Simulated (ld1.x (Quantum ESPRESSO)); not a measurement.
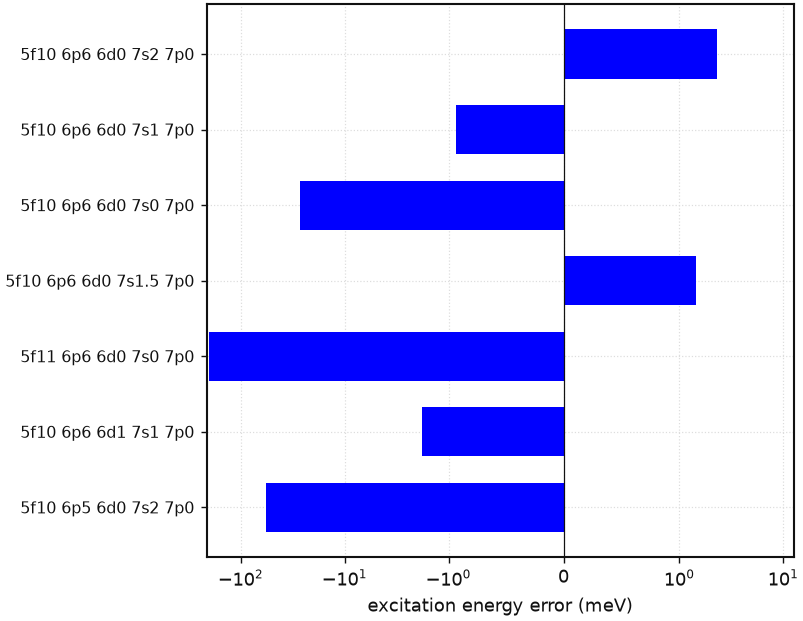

**Figure 1.** Errors, all-electron minus pseudo, of the energies of valence configurations relative to the unpolarised reference 5f10 6p6 6d0.5 7s1.5 7p0.

- Worst configuration: 5f11 6p6 6d0 7s0 7p0 (charge +1): the error is -204 meV on an all-electron energy of +5.35 eV relative to the reference, or 3.8 %.
- Configurations within 10 meV and within 50 meV: 4 and 5 of 7. The potential isn't sound: its ghost test gives ghost states below the valence levels: s at -445.4 eV, p at -121.7 eV, s at -111.5 eV, d at -21.1 eV.

# Pseudopotential generation: Cf (part 1 of 2)

Californium (Cf, Z = 98), core [Xe] 4f14 5d10 6s2, reference valence 5f10 6p6 6d0.5 7s1.5 7p0, valence charge 18. Computed at this level: TM potential, PBE, scalar-relativistic, made with ld1.x (Quantum ESPRESSO) 7.5.

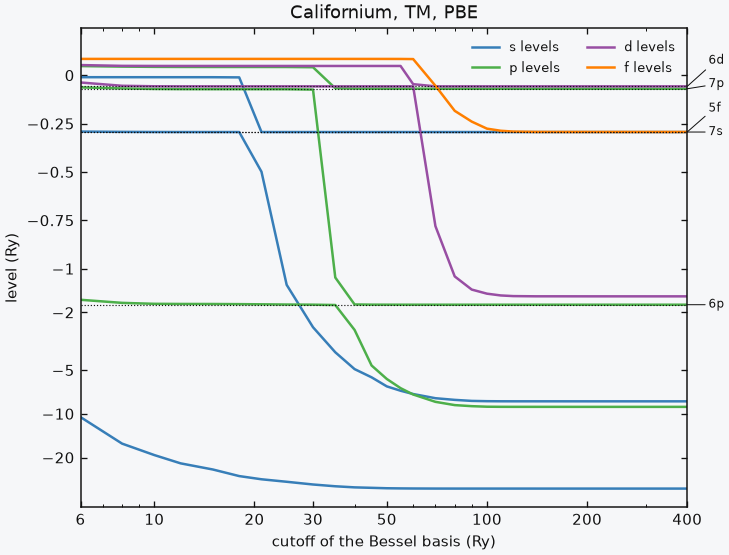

**Figure 2.** The pseudo-atom Hamiltonian at the reference potential is diagonalised in spherical Bessel functions (20 bohr box) up to the cutoff. Curves: the lowest levels of each channel that holds a bound state. Dotted lines: the all-electron valence levels.

- Ghost states: below the valence levels: s at -445.4 eV, p at -121.7 eV, s at -111.5 eV, d at -21.1 eV. A ghost is a state of the pseudo-atom that lies below a valence level of its channel, or is bound in a channel without one, and matches no all-electron valence level; bound levels above the valence ones can be real empty states. In Ry: s -32.73, p -8.95, s -8.20, d -1.55.
- Onset of the ghost: the lowest s curve lies clearly below the lowest valence level of its channel already at the lowest cutoff, 6 Ry, and ends at -32.73 Ry.
- All-electron valence levels: 7s: -0.29 Ry; 6p: -1.77 Ry; 7p: -0.07 Ry; 6d: -0.06 Ry; 5f: -0.29 Ry.

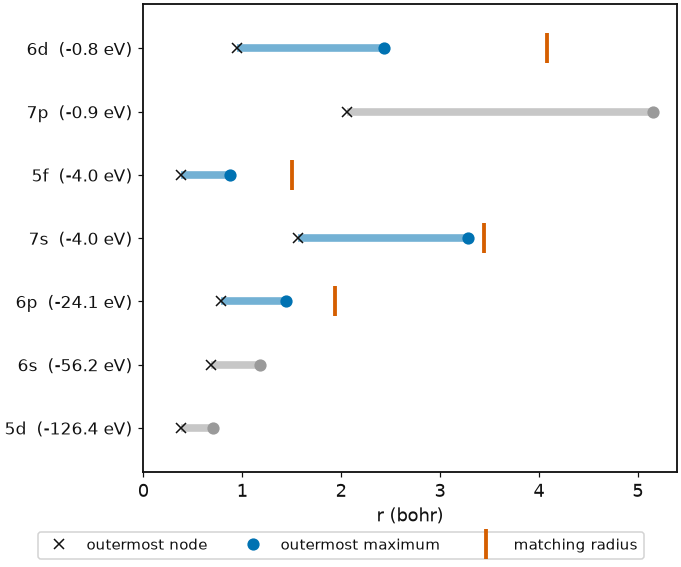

**Figure 3.** Outer shells of the all-electron reference atom: each bar runs from the outermost node (or the nucleus) to the outermost maximum of u(r); the tick is the radius chosen for the pseudo-wave. Shells without a tick have no pseudo-wave of their own. Levels, nodes and maxima are from ld1.x, scalar-relativistic.

- Radii against the shells: 6p: 1.94 bohr, outside the maximum; 7s: 3.44 bohr, outside the maximum; 5f: 1.50 bohr, outside the maximum; 6d: 4.08 bohr, outside the maximum.

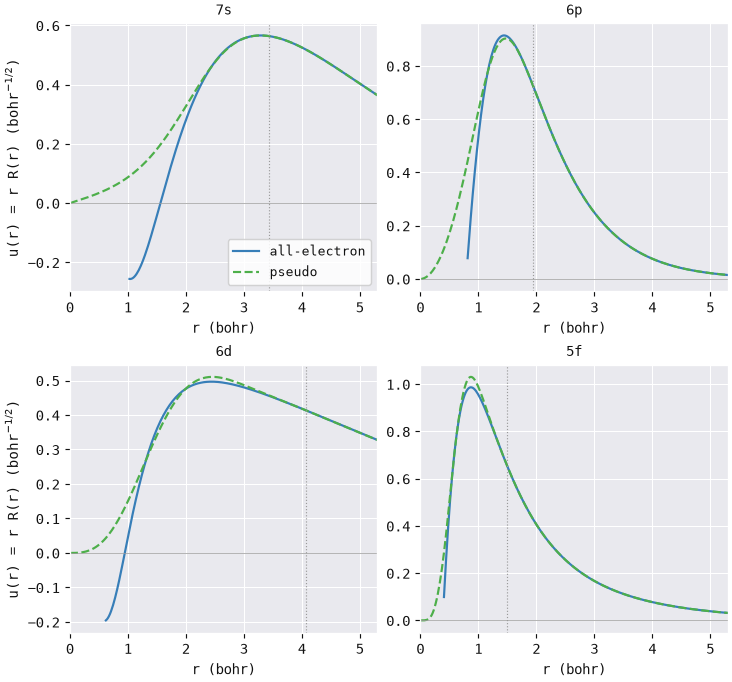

**Figure 4.** Pseudo-waves (dashed) against the all-electron radial functions (solid). Dotted lines mark the matching radii. The innermost oscillations of some all-electron curves aren't drawn. Pseudo-waves: 7s has no node; 6p has no node; 6d has no node; 5f has no node.

These pictures come from the run below.

**Input**
```
 &input
   title='Cf', zed=98., rel=1, dft='PBE', iswitch=3,
   config='[Rn] 5f10 6d0.5 7s1.5 7p0',
   nld=4, rlderiv=4.45, eminld=-4.0, emaxld=5.0, deld=0.02
 /
 &inputp
   pseudotype=2, tm=.true., lloc=3,
   nlcc=.true., rcore=0.90,
   file_pseudopw='Cf.UPF', file_wfcaegen='ae.wfc', file_wfcncgen='nc.wfc', file_beta='beta', file_chi='chi'
 /
4
7S  1  0   1.50   0.00  3.44  3.44  0.0
6P  2  1   6.00   0.00  1.94  1.94  0.0
6D  3  2   0.50   0.00  4.08  4.08  0.0
5F  4  3  10.00   0.00  1.50  1.50  0.0
 &test
   configts(1)='5f10 6p6 6d0.5 7s1.5 7p0'
 /
```

**Input of the test run**
```
 &input
   title='Cf', zed=98., rel=1, dft='PBE', iswitch=2,
   config='[Rn] 5f10 6d0.5 7s1.5 7p0'
 /
 &test
   file_pseudo='Cf.UPF', nconf=8,
   configts(1)='5f10 6p6 6d0.5 7s1.5 7p0',
   configts(2)='5f10 6p6 6d0 7s2 7p0',
   configts(3)='5f10 6p6 6d0 7s1 7p0',
   configts(4)='5f10 6p6 6d0 7s0 7p0',
   configts(5)='5f10 6p6 6d0 7s1.5 7p0',
   configts(6)='5f11 6p6 6d0 7s0 7p0',
   configts(7)='5f10 6p6 6d1 7s1 7p0',
   configts(8)='5f10 6p5 6d0 7s2 7p0'
 /
```

Launched with:
```bash
ld1.x < Cf.in > Cf.out
```

**Log**
```
     Program LD1 v.7.5
     --------------------------- All-electron run ----------------------------

     Cf
     scalar relativistic calculation

     atomic number is 98.00
     dft =PBE   lsd =0 sic =0 latt =0  beta=0.20 tr2=1.0E-14
     Exchange-correlation= PBE
                           (   1   4   3   4   0   0   0)
     mesh =1297 r(mesh) = 100.99111 a.u. xmin = -7.00 dx = 0.01250
     1 Ry =  13.60569312 eV, c = 137.03599908

     n l     nl                  e(Ry)          e(Ha)          e(eV)
     1 0     1S 1( 2.00)     -9983.7719     -4991.8859   -135836.1360
     2 0     2S 1( 2.00)     -1913.2449      -956.6224    -26031.0228
     2 1     2P 1( 6.00)     -1548.3148      -774.1574    -21065.8955
     3 0     3S 1( 2.00)      -492.6041      -246.3021     -6702.2208
     3 1     3P 1( 6.00)      -392.9085      -196.4543     -5345.7928
     4 0     4S 1( 2.00)      -129.9889       -64.9944     -1768.5885
     4 1     4P 1( 6.00)       -97.5528       -48.7764     -1327.2733
     3 2     3D 1(10.00)      -315.4503      -157.7251     -4291.9194
     5 0     5S 1( 2.00)       -29.5772       -14.7886      -402.4180
     5 1     5P 1( 6.00)       -19.2662        -9.6331      -262.1304
     4 2     4D 1(10.00)       -68.0603       -34.0302      -926.0081
     6 0     6S 1( 2.00)        -4.1302        -2.0651       -56.1949
     5 2     5D 1(10.00)        -9.2876        -4.6438      -126.3647
     4 3     4F 1(14.00)       -37.8556       -18.9278      -515.0523
     6 1     6P 1( 6.00)        -1.7684        -0.8842       -24.0604
     5 3     5F 1(10.00)        -0.2927        -0.1463        -3.9822
     6 2     6D 1( 0.50)        -0.0570        -0.0285        -0.7758
     7 0     7S 1( 1.50)        -0.2931        -0.1466        -3.9880
     7 1     7P 1( 0.00)        -0.0694        -0.0347        -0.9445

     final scf error:  5.2E-15 reached in  34 iterations

     Etot =  -65891.374557 Ry,  -32945.687278 Ha, -896497.821672 eV

     Ekin =   80038.328028 Ry,   40019.164014 Ha, 1088976.929227 eV
     Encl = -169161.644334 Ry,  -84580.822167 Ha,-2301561.420992 eV
     Eh   =   24292.544870 Ry,   12146.272435 Ha,  330516.910675 eV
     Exc  =   -1060.603120 Ry,    -530.301560 Ha,  -14430.240583 eV

     normalization and overlap integrals

     s(1S/1S) =  1.000000  <r> =   0.0124  <r2> =    0.0002  r(max) =   0.0072
     s(2S/2S) =  1.000000  <r> =   0.0519  <r2> =    0.0032  r(max) =   0.0435
     s(2P/2P) =  1.000000  <r> =   0.0494  <r2> =    0.0030  r(max) =   0.0379
     s(3S/3S) =  1.000000  <r> =   0.1341  <r2> =    0.0206  r(max) =   0.1243
     s(3P/3P) =  1.000000  <r> =   0.1401  <r2> =    0.0228  r(max) =   0.1291
     s(4S/4S) =  1.000000  <r> =   0.2886  <r2> =    0.0939  r(max) =   0.2767
     s(4P/4P) =  1.000000  <r> =   0.3140  <r2> =    0.1119  r(max) =   0.2982
     s(3D/3D) =  1.000000  <r> =   0.1278  <r2> =    0.0191  r(max) =   0.1057
     s(5S/5S) =  1.000000  <r> =   0.5887  <r2> =    0.3873  r(max) =   0.5641
     s(5P/5P) =  1.000000  <r> =   0.6671  <r2> =    0.4993  r(max) =   0.6313
     s(4D/4D) =  1.000000  <r> =   0.3247  <r2> =    0.1211  r(max) =   0.3020
     s(6S/6S) =  1.000000  <r> =   1.3013  <r2> =    1.8945  r(max) =   1.1794
     s(5D/5D) =  1.000000  <r> =   0.7731  <r2> =    0.6787  r(max) =   0.7065
     s(4F/4F) =  1.000000  <r> =   0.3156  <r2> =    0.1159  r(max) =   0.2567
     s(6P/6P) =  1.000000  <r> =   1.6613  <r2> =    3.1232  r(max) =   1.4406
     s(5F/5F) =  1.000000  <r> =   1.2045  <r2> =    1.8458  r(max) =   0.8737
     s(6D/6D) =  1.000000  <r> =   4.1316  <r2> =   22.4169  r(max) =   2.4352
     s(7S/7S) =  1.000000  <r> =   3.9583  <r2> =   17.8945  r(max) =   3.2872
     s(7P/7P) =  1.000000  <r> =   6.5772  <r2> =   50.4970  r(max) =   5.1553

     ------------------------ End of All-electron run ------------------------

     --------------------- Generating NC pseudopotential ---------------------

      Generating local pot.: lloc=3, matching radius rcloc =   1.5000

      Computing core charge for nlcc:

       r > 0.91 : true rho core
       r < 0.91 : rho core = a sin(br)/r    a=  40.42  b=   2.85

      Integrated core pseudo-charge :  18.99

      Wfc   7S  rcut= 3.456  Using Troullier-Martins method

      Wfc   6P  rcut= 1.945  Using Troullier-Martins method

      Wfc   6D  rcut= 4.117  Using Troullier-Martins method

     ------------------- End of pseudopotential generation -------------------

     --------------------------- All-electron run ----------------------------

     Cf
     scalar relativistic calculation

     atomic number is 98.00
     dft =PBE   lsd =0 sic =0 latt =0  beta=0.20 tr2=1.0E-14
     Exchange-correlation= PBE
                           (   1   4   3   4   0   0   0)
     mesh =1297 r(mesh) = 100.99111 a.u. xmin = -7.00 dx = 0.01250
     1 Ry =  13.60569312 eV, c = 137.03599908

     n l     nl                  e(Ry)          e(Ha)          e(eV)
     1 0     1S 1( 2.00)     -9983.7719     -4991.8859   -135836.1360
     2 0     2S 1( 2.00)     -1913.2449      -956.6224    -26031.0228
     2 1     2P 1( 6.00)     -1548.3148      -774.1574    -21065.8955
     3 0     3S 1( 2.00)      -492.6041      -246.3021     -6702.2208
     3 1     3P 1( 6.00)      -392.9085      -196.4543     -5345.7928
     4 0     4S 1( 2.00)      -129.9889       -64.9944     -1768.5885
     4 1     4P 1( 6.00)       -97.5528       -48.7764     -1327.2733
     3 2     3D 1(10.00)      -315.4503      -157.7251     -4291.9194
     5 0     5S 1( 2.00)       -29.5772       -14.7886      -402.4180
     5 1     5P 1( 6.00)       -19.2662        -9.6331      -262.1304
     4 2     4D 1(10.00)       -68.0603       -34.0302      -926.0081
     6 0     6S 1( 2.00)        -4.1302        -2.0651       -56.1949
     5 2     5D 1(10.00)        -9.2876        -4.6438      -126.3647
     4 3     4F 1(14.00)       -37.8556       -18.9278      -515.0523
     6 1     6P 1( 6.00)        -1.7684        -0.8842       -24.0604
     5 3     5F 1(10.00)        -0.2927        -0.1463        -3.9822
     6 2     6D 1( 0.50)        -0.0570        -0.0285        -0.7758
     7 0     7S 1( 1.50)        -0.2931        -0.1466        -3.9880
     7 1     7P 1( 0.00)        -0.0694        -0.0347        -0.9445

     final scf error:  5.2E-15 reached in  34 iterations

     Etot =  -65891.374557 Ry,  -32945.687278 Ha, -896497.821672 eV

     Ekin =   80038.328028 Ry,   40019.164014 Ha, 1088976.929227 eV
     Encl = -169161.644334 Ry,  -84580.822167 Ha,-2301561.420992 eV
     Eh   =   24292.544870 Ry,   12146.272435 Ha,  330516.910675 eV
     Exc  =   -1060.603120 Ry,    -530.301560 Ha,  -14430.240583 eV

     normalization and overlap integrals

     s(1S/1S) =  1.000000  <r> =   0.0124  <r2> =    0.0002  r(max) =   0.0072
     s(2S/2S) =  1.000000  <r> =   0.0519  <r2> =    0.0032  r(max) =   0.0435
     s(2P/2P) =  1.000000  <r> =   0.0494  <r2> =    0.0030  r(max) =   0.0379
     s(3S/3S) =  1.000000  <r> =   0.1341  <r2> =    0.0206  r(max) =   0.1243
     s(3P/3P) =  1.000000  <r> =   0.1401  <r2> =    0.0228  r(max) =   0.1291
     s(4S/4S) =  1.000000  <r> =   0.2886  <r2> =    0.0939  r(max) =   0.2767
     s(4P/4P) =  1.000000  <r> =   0.3140  <r2> =    0.1119  r(max) =   0.2982
     s(3D/3D) =  1.000000  <r> =   0.1278  <r2> =    0.0191  r(max) =   0.1057
     s(5S/5S) =  1.000000  <r> =   0.5887  <r2> =    0.3873  r(max) =   0.5641
     s(5P/5P) =  1.000000  <r> =   0.6671  <r2> =    0.4993  r(max) =   0.6313
     s(4D/4D) =  1.000000  <r> =   0.3247  <r2> =    0.1211  r(max) =   0.3020
     s(6S/6S) =  1.000000  <r> =   1.3013  <r2> =    1.8945  r(max) =   1.1794
     s(5D/5D) =  1.000000  <r> =   0.7731  <r2> =    0.6787  r(max) =   0.7065
     s(4F/4F) =  1.000000  <r> =   0.3156  <r2> =    0.1159  r(max) =   0.2567
     s(6P/6P) =  1.000000  <r> =   1.6613  <r2> =    3.1232  r(max) =   1.4406
     s(5F/5F) =  1.000000  <r> =   1.2045  <r2> =    1.8458  r(max) =   0.8737
     s(6D/6D) =  1.000000  <r> =   4.1316  <r2> =   22.4169  r(max) =   2.4352
     s(7S/7S) =  1.000000  <r> =   3.9583  <r2> =   17.8945  r(max) =   3.2872
     s(7P/7P) =  1.000000  <r> =   6.5772  <r2> =   50.4970  r(max) =   5.1553

     ------------------------ End of All-electron run ------------------------

     Computing logarithmic derivative in   4.46515

       Warning: n=3, l=1 expected 1 nodes, found 2
       Setting wfc to zero for this iteration
       (This warning will only be printed once per wavefunction)

     Computing logarithmic derivative in   4.46515
     Computing the partial wave expansion
     R is outside the sphere for l=    0 j= 0.00
     R is outside the sphere for l=    1 j= 0.00
     R is outside the sphere for l=    2 j= 0.00
       no projector for channel:   3

     ---------------------- Testing the pseudopotential ----------------------

     Cf
     scalar relativistic calculation

     atomic number is 98.00   valence charge is 18.00
     dft =PBE   lsd =0 sic =0 latt =0  beta=0.20 tr2=1.0E-14
     mesh =1297 r(mesh) = 100.99111 xmin = -7.00 dx = 0.01250

     n l     nl             e AE (Ry)        e PS (Ry)    De AE-PS (Ry)
     4 3     5F   1(10.00)       -0.29268       -0.29268       -0.00000
     2 1     6P   1( 6.00)       -1.76841       -1.76842        0.00001
     3 2     6D   1( 0.50)       -0.05702       -0.05702       -0.00000
     1 0     7S   1( 1.50)       -0.29311       -0.29311        0.00000
     3 1     7P   1( 0.00)       -0.06942       -0.06942        0.00000

     eps = 3.0E-15  iter = 22

     Etot =  -65891.374557 Ry,  -32945.687278 Ha, -896497.821672 eV
     Etotps =  -241.711404 Ry,    -120.855702 Ha,   -3288.651193 eV

     Ekin =     170.987840 Ry,      85.493920 Ha,    2326.408082 eV
     Encl =    -540.104659 Ry,    -270.052329 Ha,   -7348.498240 eV
     Ehrt =     187.128867 Ry,      93.564434 Ha,    2546.017939 eV
     Ecxc =     -75.431762 Ry,     -37.715881 Ha,   -1026.301402 eV
     (Ecc =     -44.277802 Ry,     -22.138901 Ha,    -602.430184 eV)
     Epseu=      15.708309 Ry,       7.854154 Ha,     213.722428 eV

     ---------------------- End of pseudopotential test ----------------------
```

**Output of the test run (extracts)**
```
     ---------------------- Testing the pseudopotential ----------------------

     Cf
     scalar relativistic calculation

     atomic number is 98.00   valence charge is 18.00
     dft =PBE   lsd =0 sic =0 latt =0  beta=0.20 tr2=1.0E-14
     mesh =1297 r(mesh) = 100.99111 xmin = -7.00 dx = 0.01250

     n l     nl             e AE (Ry)        e PS (Ry)    De AE-PS (Ry)
     4 3     5F   1(10.00)       -0.29268       -0.29268       -0.00000
     2 1     6P   1( 6.00)       -1.76841       -1.76842        0.00001
     3 2     6D   1( 0.50)       -0.05702       -0.05702       -0.00000
     1 0     7S   1( 1.50)       -0.29311       -0.29311        0.00000
     3 1     7P   1( 0.00)       -0.06942       -0.06942        0.00000

     eps = 7.3E-15  iter = 22

     Etot =  -65891.374557 Ry,  -32945.687278 Ha, -896497.821674 eV
     Etotps =  -241.711403 Ry,    -120.855701 Ha,   -3288.651168 eV

     Ekin =     170.987842 Ry,      85.493921 Ha,    2326.408104 eV
     Encl =    -540.104658 Ry,    -270.052329 Ha,   -7348.498229 eV
     Ehrt =     187.128867 Ry,      93.564433 Ha,    2546.017932 eV
     Ecxc =     -75.431762 Ry,     -37.715881 Ha,   -1026.301401 eV
     (Ecc =     -44.277802 Ry,     -22.138901 Ha,    -602.430184 eV)
     Epseu=      15.708309 Ry,       7.854154 Ha,     213.722425 eV

     ---------------------- End of pseudopotential test ----------------------

     ---------------------- Testing the pseudopotential ----------------------

     Cf
     scalar relativistic calculation

     atomic number is 98.00   valence charge is 18.00
     dft =PBE   lsd =0 sic =0 latt =0  beta=0.20 tr2=1.0E-14
     mesh =1297 r(mesh) = 100.99111 xmin = -7.00 dx = 0.01250

     n l     nl             e AE (Ry)        e PS (Ry)    De AE-PS (Ry)
     4 3     5F   1(10.00)       -0.29874       -0.29923        0.00049
     2 1     6P   1( 6.00)       -1.77423       -1.77419       -0.00004
     3 2     6D   1( 0.00)       -0.05583       -0.05551       -0.00032
     1 0     7S   1( 2.00)       -0.29192       -0.29172       -0.00021
     3 1     7P   1( 0.00)       -0.06403       -0.06403        0.00000

     eps = 2.2E-15  iter = 16

     Etot =  -65891.492463 Ry,  -32945.746231 Ha, -896499.425865 eV
     Etotps =  -241.829479 Ry,    -120.914740 Ha,   -3290.257680 eV
     dEtot_ae =      -0.117906 Ry
     dEtot_ps =      -0.118076 Ry,   Delta E=       0.000171 Ry

     Ekin =     170.791121 Ry,      85.395560 Ha,    2323.731580 eV
     Encl =    -540.054634 Ry,    -270.027317 Ha,   -7347.817615 eV
     Ehrt =     187.025652 Ry,      93.512826 Ha,    2544.613623 eV
     Ecxc =     -75.420373 Ry,     -37.710186 Ha,   -1026.146447 eV
     (Ecc =     -44.277802 Ry,     -22.138901 Ha,    -602.430184 eV)
     Epseu=      15.828755 Ry,       7.914377 Ha,     215.361180 eV

     ---------------------- End of pseudopotential test ----------------------
```

(Continued in part 2.) Outcome of the run: generated, with a ghost state; ld1.x warns of wrong node counts.

The calculation behind this took 2.6 s of wall time on one thread (processor not recorded).
